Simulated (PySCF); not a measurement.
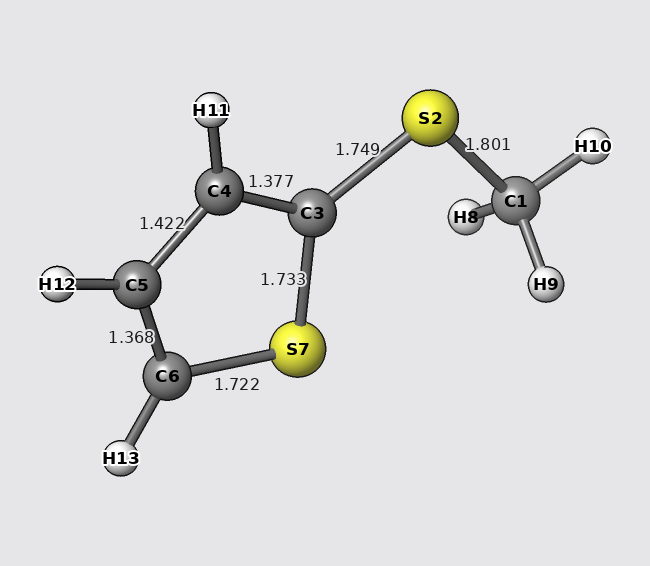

Bond lengths are marked in Å; every bond is drawn as one stick. The geometry was computed by an optimisation with PBE0-D3(BJ)/def2-SVP. No frequency run is at hand to confirm it as a minimum.

Q: Which of the marked bonds are single, double, triple or aromatic?

A: C1–S2 single; S2–C3 single; C3–C4 aromatic; C3–S7 aromatic; C4–C5 aromatic; C5–C6 aromatic; C6–S7 aromatic.

Q: Give the structure as SMILES.

A: CSc1cccs1

Timing: the PBE0-D3(BJ)/def2-SVP geometry optimisation behind this (13 atoms in its input) needed 75 s of wall time on one thread (processor not recorded).
